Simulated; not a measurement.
```xyz
5
charge 0, multiplicity 1
Cl   -1.0627   -0.8008   -0.4632
Si   -2.2703   -1.1080    1.0811
Si    0.7002    1.8350   -0.9461
C     1.1129    0.4511   -0.1158
H     1.5199   -0.3774    0.4440
```

Describe the molecule in this file.

Formula CHClSi2. Judged by distances it falls into 2 fragments: SiCl, CHSi. The point group is C1.

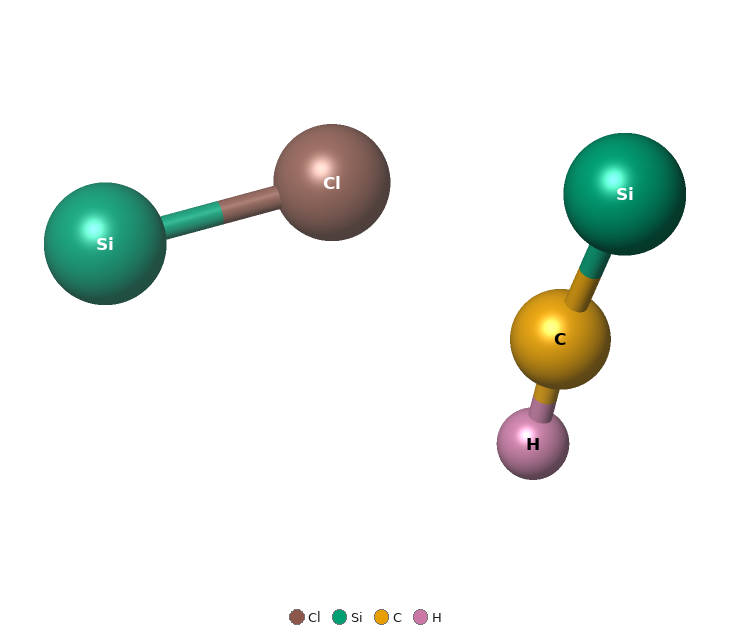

Simulated data, not a measurement (program: the program).

Cost: the CCSD(T)/def2-TZVPP run behind this (5 atoms in its input) took 1.8 min of wall time on 2 threads of Arm Neoverse V1. The host was shared with other jobs. The program was a development build.
